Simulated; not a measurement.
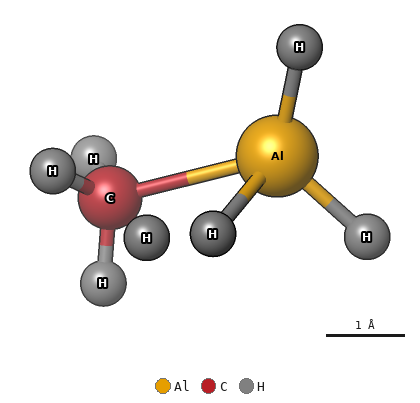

Fig. 1: The structure as given in the input (ball-and-stick view, seen at a tilt). Sticks mark near contacts.

# CH7Al: geometry relaxation (part 1 of 2)

- system: CH7Al
- method: RKS PBE/cc-pVDZ

The input holds or restrains some coordinates. It belongs to a series of runs on one base structure; here: pulled along the bonds that form and break, towards end A.

## The input
```yaml
crystal:
  periodic: [false, false, false]
  atoms:
    - { symbol: Al, position_ang: [0.0, 0.0, 0.0] }
    - { symbol: C, position_ang: [0.0, 0.0, 2.32] }
    - { symbol: H, position_ang: [-0.9996, -0.3092, 2.6905] }
    - { symbol: H, position_ang: [0.7676, -0.7111, 2.6905] }
    - { symbol: H, position_ang: [0.232, 1.0203, 2.6905] }
    - { symbol: H, position_ang: [1.351, 0.0, -0.78] }
    - { symbol: H, position_ang: [-1.351, 0.0, -0.78] }
    - { symbol: H, position_ang: [-0.2382, -1.749, 0.5865] }
    - { symbol: H, position_ang: [-0.19, -1.3947, 1.5677] }
basis:
  gaussian: { orbitals: cc-pVDZ }
hamiltonian:
  xc: pbe
relax:
  f_tol: 0.15
  max_steps: 25
  restrain:
    - { distance: [0, 7], at: 2.76, k: 30.0 }
    - { distance: [8, 1], at: 2.31, k: 30.0 }
    - { distance: [0, 1], at: 1.97, k: 30.0 }
    - { distance: [8, 7], at: 0.66, k: 30.0 }
output:
  orbitals: {}
```

Run on 1 thread of Arm Neoverse V1, 24 GiB of memory available, shared host.

Launch command:
```bash
dft run input.yaml --threads 1 --pin off --max-ram 2048MiB --backend cpu --events-out ev --progress --plain --runs-dir out
```

## Output
```
The last accepted step is kept in [file] (removed where the run ends without a failure and the disk answers)
Engine: dft, aarch64-unknown-linux-gnu
Functional definition: PBE
  parameter kappa = 0.804
  parameter beta = 0.06672455060314922
  exchange = pbe_x(kappa = kappa, mu = beta*pi^2/3)
  correlation = pbe_c(beta = beta)
839 factors; their error is unknown
mean field evaluation 1: about -7731.6489 eV, gradient 5.3e1 eV
mean field evaluation 2: about -7712.5746 eV, gradient 8.4e1 eV
mean field evaluation 4: about -7739.2050 eV, gradient 4.3e0 eV
mean field evaluation 8: about -7739.2996 eV, gradient 4.5e-2 eV
mean field evaluation 16: about -7739.2683 eV, gradient 1.4e-5 eV
mean field -7739.26826257 eV, -284.4128627851 hartree, gradient 1.4e-5 eV, S^2 0.000000; 0 other end points of the search recorded, 0 dependent functions left out
the calculation of the forces begins
reference -7739.26830462 eV, -284.4128643303 hartree; 13, 13 occupied and 54, 54 virtual orbitals, 839 factors
relax step   1: F+E_penalty+E_count = -7739.26826257 eV  Δ(F+E_penalty+E_count) = +0.000e0 eV  max|allowed force component| = 3.400e0 eV/Å  E_restraint = 23.84890020 eV  max|allowed force component, restraints' pulls added| = 2.479e1 eV/Å  Δτ_max = 0.0000 Å  (24 SCF iters, accepted)
  distance Al 0 - H 7 = 1.8600 Å
  distance H 8 - C 1 = 1.5960 Å
  distance Al 0 - C 1 = 2.3200 Å
  distance H 8 - H 7 = 1.0443 Å
these checks for a lower state are left out or cut short: starts, cluster_reference, orbital_swaps, neighbouring_geometries, increment
839 factors; their error is unknown
mean field -7739.99299870 eV, -284.4394963464 hartree, gradient 1.2e-5 eV, S^2 0.000000; 0 other end points of the search recorded, 0 dependent functions left out
the calculation of the forces begins
reference -7739.99303980 eV, -284.4394978568 hartree; 13, 13 occupied and 54, 54 virtual orbitals, 839 factors
relax step   2: F+E_penalty+E_count = -7739.99299870 eV  Δ(F+E_penalty+E_count) = -7.247e-1 eV  max|allowed force component| = 2.009e0 eV/Å  E_restraint = 9.86696893 eV  max|allowed force component, restraints' pulls added| = 1.537e1 eV/Å  Δτ_max = 0.1947 Å  (31 SCF iters, accepted)
  distance Al 0 - H 7 = 2.1801 Å
  distance H 8 - C 1 = 1.8418 Å
  distance Al 0 - C 1 = 2.2434 Å
  distance H 8 - H 7 = 0.8258 Å
these checks for a lower state are left out or cut short: starts, cluster_reference, orbital_swaps, neighbouring_geometries, increment
839 factors; their error is unknown
mean field evaluation 32: about -7740.0185 eV, gradient 6.4e-6 eV
mean field -7740.01853730 eV, -284.4404348728 hartree, gradient 6.4e-6 eV, S^2 0.000000; 0 other end points of the search recorded, 0 dependent functions left out
the calculation of the forces begins
reference -7740.01857704 eV, -284.4404363330 hartree; 13, 13 occupied and 54, 54 virtual orbitals, 839 factors
relax step   3: F+E_penalty+E_count = -7740.01853730 eV  Δ(F+E_penalty+E_count) = -2.554e-2 eV  max|allowed force component| = 3.208e0 eV/Å  E_restraint = 2.40522594 eV  max|allowed force component, restraints' pulls added| = 9.455e0 eV/Å  Δτ_max = 0.1946 Å  (25 SCF iters, accepted)
  distance Al 0 - H 7 = 2.4684 Å
  distance H 8 - C 1 = 2.0939 Å
  distance Al 0 - C 1 = 2.1332 Å
  distance H 8 - H 7 = 0.7046 Å
these checks for a lower state are left out or cut short: starts, cluster_reference, orbital_swaps, neighbouring_geometries, increment
839 factors; their error is unknown
mean field -7740.32559787 eV, -284.4517191406 hartree, gradient 1.1e-5 eV, S^2 0.000000; 0 other end points of the search recorded, 0 dependent functions left out
the calculation of the forces begins
reference -7740.32563779 eV, -284.4517206075 hartree; 13, 13 occupied and 54, 54 virtual orbitals, 839 factors
relax step   4: F+E_penalty+E_count = -7740.32559787 eV  Δ(F+E_penalty+E_count) = -3.071e-1 eV  max|allowed force component| = 2.430e0 eV/Å  E_restraint = 0.20554865 eV  max|allowed force component, restraints' pulls added| = 3.387e0 eV/Å  Δτ_max = 0.1946 Å  (26 SCF iters, accepted)
  distance Al 0 - H 7 = 2.6803 Å
  distance H 8 - C 1 = 2.2564 Å
  distance Al 0 - C 1 = 2.0220 Å
  distance H 8 - H 7 = 0.7021 Å
these checks for a lower state are left out or cut short: starts, cluster_reference, orbital_swaps, neighbouring_geometries, increment
839 factors; their error is unknown
mean field -7740.69305777 eV, -284.4652230429 hartree, gradient 7.5e-6 eV, S^2 0.000000; 0 other end points of the search recorded, 0 dependent functions left out
the calculation of the forces begins
reference -7740.69309844 eV, -284.4652245373 hartree; 13, 13 occupied and 54, 54 virtual orbitals, 839 factors
relax step   5: F+E_penalty+E_count = -7740.69305777 eV  Δ(F+E_penalty+E_count) = -3.675e-1 eV  max|allowed force component| = 1.306e0 eV/Å  E_restraint = 0.13405392 eV  max|allowed force component, restraints' pulls added| = 1.648e0 eV/Å  Δτ_max = 0.2000 Å  (25 SCF iters, accepted)
  distance Al 0 - H 7 = 2.7170 Å
  distance H 8 - C 1 = 2.2959 Å
  distance Al 0 - C 1 = 1.9926 Å
  distance H 8 - H 7 = 0.7399 Å
these checks for a lower state are left out or cut short: starts, cluster_reference, orbital_swaps, neighbouring_geometries, increment
839 factors; their error is unknown
mean field -7740.71590277 eV, -284.4660625811 hartree, gradient 2.6e-5 eV, S^2 0.000000; 0 other end points of the search recorded, 0 dependent functions left out
the calculation of the forces begins
reference -7740.71594354 eV, -284.4660640792 hartree; 13, 13 occupied and 54, 54 virtual orbitals, 839 factors
relax step   6: F+E_penalty+E_count = -7740.71590277 eV  Δ(F+E_penalty+E_count) = -2.284e-2 eV  max|allowed force component| = 1.129e0 eV/Å  E_restraint = 0.09164913 eV  max|allowed force component, restraints' pulls added| = 1.152e0 eV/Å  Δτ_max = 0.0379 Å  (24 SCF iters, accepted)
  distance Al 0 - H 7 = 2.7522 Å
  distance H 8 - C 1 = 2.3166 Å
  distance Al 0 - C 1 = 1.9766 Å
  distance H 8 - H 7 = 0.7372 Å
these checks for a lower state are left out or cut short: starts, cluster_reference, orbital_swaps, neighbouring_geometries, increment
839 factors; their error is unknown
mean field -7740.72272843 eV, -284.4663134193 hartree, gradient 1.1e-5 eV, S^2 0.000000; 0 other end points of the search recorded, 0 dependent functions left out
the calculation of the forces begins
reference -7740.72276912 eV, -284.4663149150 hartree; 13, 13 occupied and 54, 54 virtual orbitals, 839 factors
relax step   7: F+E_penalty+E_count = -7740.72272843 eV  Δ(F+E_penalty+E_count) = -6.826e-3 eV  max|allowed force component| = 1.455e0 eV/Å  E_restraint = 0.06518369 eV  max|allowed force component, restraints' pulls added| = 5.485e-1 eV/Å  Δτ_max = 0.2000 Å  (24 SCF iters, accepted)
  distance Al 0 - H 7 = 2.7489 Å
  distance H 8 - C 1 = 2.3228 Å
  distance Al 0 - C 1 = 1.9703 Å
  distance H 8 - H 7 = 0.7237 Å
these checks for a lower state are left out or cut short: starts, cluster_reference, orbital_swaps, neighbouring_geometries, increment
839 factors; their error is unknown
mean field evaluation 64: about -7740.7549 eV, gradient 3.9e-5 eV
mean field -7740.75488925 eV, -284.4674953078 hartree, gradient 6.4e-6 eV, S^2 0.000000; 0 other end points of the search recorded, 0 dependent functions left out
the calculation of the forces begins
reference -7740.75493004 eV, -284.4674968067 hartree; 13, 13 occupied and 54, 54 virtual orbitals, 839 factors
relax step   8: F+E_penalty+E_count = -7740.75488925 eV  Δ(F+E_penalty+E_count) = -3.216e-2 eV  max|allowed force component| = 1.458e0 eV/Å  E_restraint = 0.06765885 eV  max|allowed force component, restraints' pulls added| = 4.059e-2 eV/Å  Δτ_max = 0.1085 Å  (25 SCF iters, accepted)
```

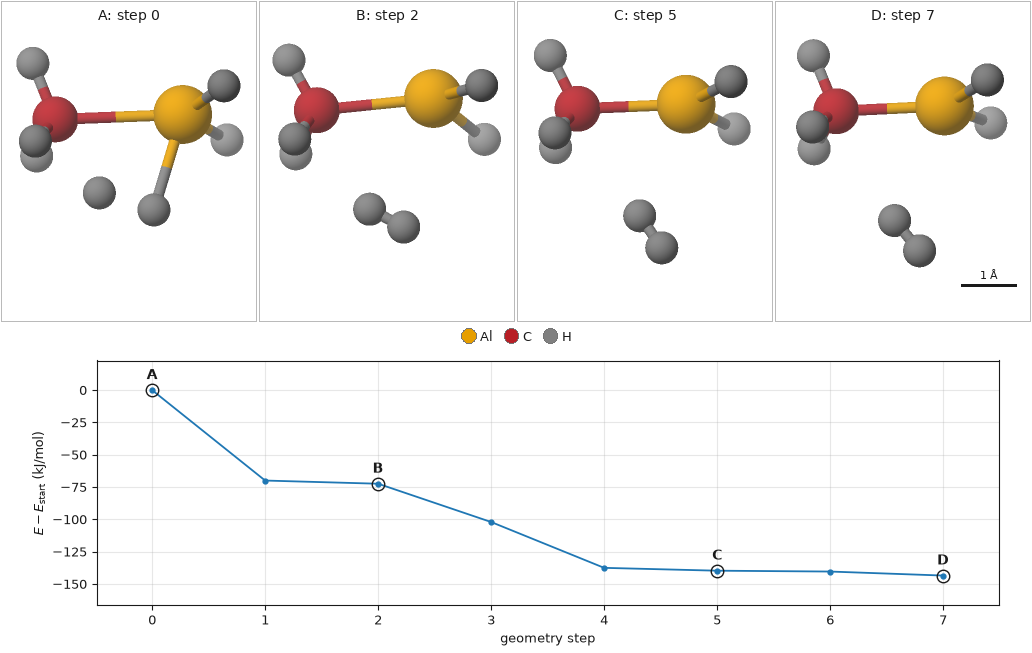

Fig. 2: Frames of the restrained relaxation (ball-and-stick view, seen at a tilt) above the curves, on which the letters mark them (the first geometry is step 0 here and step 1 in the log).

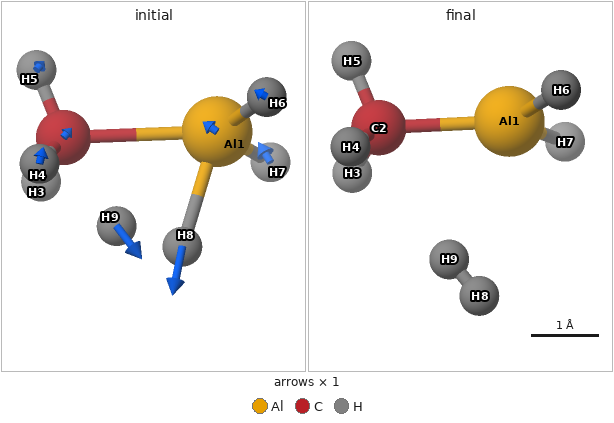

Fig. 3: Before (left) and after (right) the restrained relaxation, at one scale (ball-and-stick view, seen at a tilt). The blue arrows give the displacements, at true length. After 7 geometry steps the energy has fallen by 143.4 kJ/mol. Largest force component: 3.4 eV/Å at the start, 1.5 eV/Å at the end. The atom that moves furthest after the best rigid fit is H8 (0.79 Å). By element the largest moves are H 0.79 Å, Al 0.28 Å, C 0.20 Å. Among the contacts that change: Al1–H8 1.860 → 2.757 Å, Al1–C2 2.320 → 1.973 Å, H8–H9 1.044 → 0.726 Å, Al1–H6 1.560 → 1.609 Å. New bonds form: H8–H9 (1.04 → 0.73 Å). Among the angles that change: Al1–C2–H3 109.5° → 113.2°, H3–C2–H5 109.4° → 106.3°. (Atoms are counted from 1 in the order of the input.)

```
  distance Al 0 - H 7 = 2.7566 Å
  distance H 8 - C 1 = 2.3216 Å
  distance Al 0 - C 1 = 1.9727 Å
  distance H 8 - H 7 = 0.7260 Å
839 factors; their error is unknown
mean field -7740.75488925 eV, -284.4674953078 hartree, gradient 7.6e-6 eV, S^2 0.000000; 1 other end points of the search recorded, 0 dependent functions left out
the calculation of the forces begins
reference -7740.75493004 eV, -284.4674968067 hartree; 13, 13 occupied and 54, 54 virtual orbitals, 839 factors
Total energy: -7740.75493004 eV, -284.4674968067 hartree
Atom 0 at     0.012932     0.168756     0.216236 Å, force    -0.004258    -0.094866    -0.098384 eV/Å
Atom 1 at     0.011743     0.151998     2.188909 Å, force     0.021015     0.335433     0.236419 eV/Å
Atom 2 at    -0.952155    -0.185989     2.622255 Å, force    -0.007647    -0.006396    -0.001175 eV/Å
Atom 3 at     0.829816    -0.459613     2.621479 Å, force     0.023531    -0.013088    -0.002625 eV/Å
Atom 4 at     0.175219     1.189542     2.562584 Å, force    -0.005609     0.000057     0.016149 eV/Å
Atom 5 at     1.401956     0.098257    -0.593161 Å, force     0.015758    -0.015056     0.001297 eV/Å
Atom 6 at    -1.359537     0.340709    -0.605281 Å, force    -0.019708     0.000082     0.005496 eV/Å
Atom 7 at    -0.318851    -2.511308     0.769451 Å, force    -0.223568    -1.457945    -1.233804 eV/Å
Atom 8 at    -0.229322    -1.936052     1.203228 Å, force     0.200486     1.251779     1.076627 eV/Å
Dipole moment:    -0.009350    -0.072338     0.194342 e Å
```

Run time: the PBE/cc-pVDZ relaxation behind this (9 atoms in its input) needed 14 s of wall time on one thread of Arm Neoverse V1. The machine was shared with other jobs. The program was a development build.
